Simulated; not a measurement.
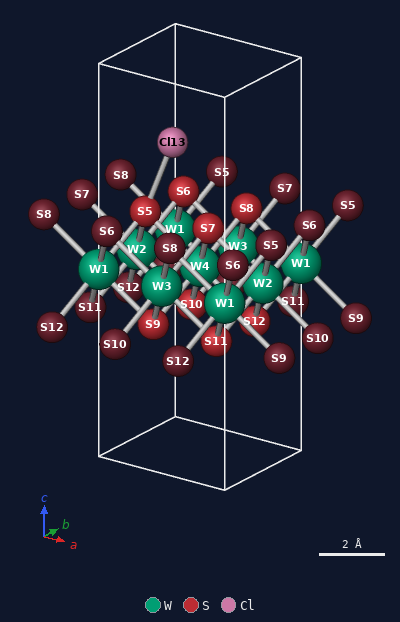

**Figure 1.** The structure (ball-and-stick view of the cell of the calculation, with the vacuum cut short, seen slightly off an axis; neighbours outside the cell are drawn fainter; atoms are numbered from 1 in the order of the input). Near neighbours in the crystal (not all of them lie inside the picture): W has 6 S at 2.43 Å; S has 1 Cl at 2.44 Å and 3 W at 2.43 Å; S has 3 W at 2.43 Å; Cl has 1 S at 2.44 Å.

# Run report: W$_{4}$S$_{8}$Cl, single-point calculation

The run: single-point calculation of W$_{4}$S$_{8}$Cl (slab, 13 atoms in the cell). Method and program: DFT, PBE, dispersion d3bj, plane waves, PAW, PAW set soft_1.

The input:
```yaml
crystal:
  lattice:
    - [6.3373524862, 0.0, 0.0]
    - [-3.1686762431, 5.4883082458, 0.0]
    - [0.0, 0.0, 18.6857338511]
  atoms:
    - { symbol: W, position: [0.0, 0.0, 0.2993121367] }
    - { symbol: W, position: [0.0, 0.5, 0.2993121367] }
    - { symbol: W, position: [0.5, 0.0, 0.2993121367] }
    - { symbol: W, position: [0.5, 0.5, 0.2993121367] }
    - { symbol: S, position: [0.1666666667, 0.3333333334, 0.3845572193] }
    - { symbol: S, position: [0.1666666667, 0.8333333334, 0.3845572193] }
    - { symbol: S, position: [0.6666666667, 0.3333333334, 0.3845572193] }
    - { symbol: S, position: [0.6666666667, 0.8333333334, 0.3845572193] }
    - { symbol: S, position: [0.3333333333, 0.1666666667, 0.2140670541] }
    - { symbol: S, position: [0.3333333333, 0.6666666666, 0.2140670541] }
    - { symbol: S, position: [0.8333333333, 0.1666666667, 0.2140670541] }
    - { symbol: S, position: [0.8333333333, 0.6666666667, 0.2140670541] }
    - { symbol: Cl, position: [0.3333333333, 0.4166666667, 0.5055421026], spin: 1.0 }
basis:
  ecutwfc: 420
kpoints:
  mp_grid: { grid: [6, 6, 1] }
hamiltonian:
  xc: pbe
  pseudopotentials: { kind: paw, paw: { folder: soft_1 } }
  dispersion: d3bj
scf:
  occupations: { method: gaussian, width: 0.1 }
  mixing: { algorithm: broyden, beta: 1.5, ndim: 1, preconditioner: none }
  max_iter: 80
output:
  forces: true
  eigenvalues: true
magnetization:
  spin_polarized: true
efield:
  axis: 3
  dipole_correction: true
  ramp_width: 0.04
```

Machine: 4 threads of Arm Neoverse V1, 24 GiB of memory available, shared host.

Run as:
```bash
dft run input.yaml --threads 4 --pin off --max-ram 12288MiB --backend cpu --events-out ev --progress --plain --runs-dir out
```

Log:
```
Error: invalid value for `scf.mixing.beta`: must be finite and in (0, 1]; got 1.5
```

What the run reported:

| quantity | value |
| --- | --- |
| outcome | refused by the program |

Diagnosis:

This input holds a deliberate fault: mixing far too strong (`scf.mixing`). Undamped mixing lets the charge slosh. The program refused the input: “invalid value for `scf.mixing.beta`: must be finite and in (0, 1]; got 1.5”

Cost: the run behind this (13 atoms in its input) lasted 0.02 s of wall time on 4 threads of Arm Neoverse V1. The machine was shared, and the program was a development build.
